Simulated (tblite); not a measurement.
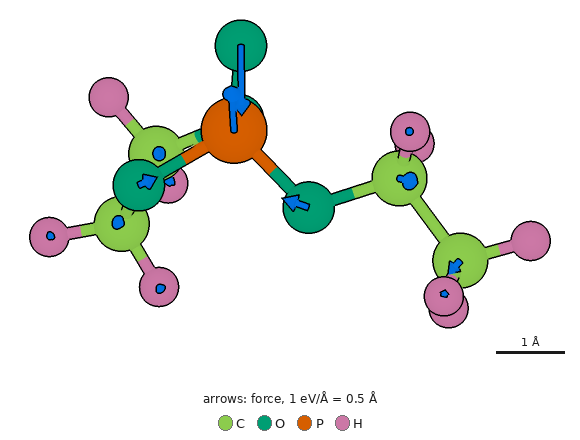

Starting geometry of C4H9O4P with the computed forces as blue arrows. A ball-and-stick model, seen from a free direction.

Computed with GFN2-xTB geometry optimisation, gas phase (tblite 0.8.0). 

> What follows when this structure is relaxed?

It isn't relaxed: the largest force vector, on an O atom, is 2.51 eV/Å. The final displacements have little in common with the starting forces (cosine between the two patterns 0.10). Over 156 geometry steps the energy falls by 0.295 eV. An O atom moves most after the best rigid fit: 1.49 Å. Largest moves by element: O 1.49 Å, H 1.32 Å, C 0.61 Å, P 0.23 Å. Among the contacts that change: O–P 1.496 → 1.450 Å, C–C 1.520 → 1.547 Å, C–O 1.423 → 1.408 Å, C–H 1.078 → 1.093 Å. Among the angles between lasting bonds that change: O–C–H 110.4° → 105.4°, P–O–C 107.1° → 111.7°, O–C–C 104.3° → 107.2°. Among other motions, torsion angles change about C–O by about 115°, O–P by about 80°. Cost: 0.88 s on 1 thread of Arm Neoverse V2, with other jobs on the host.
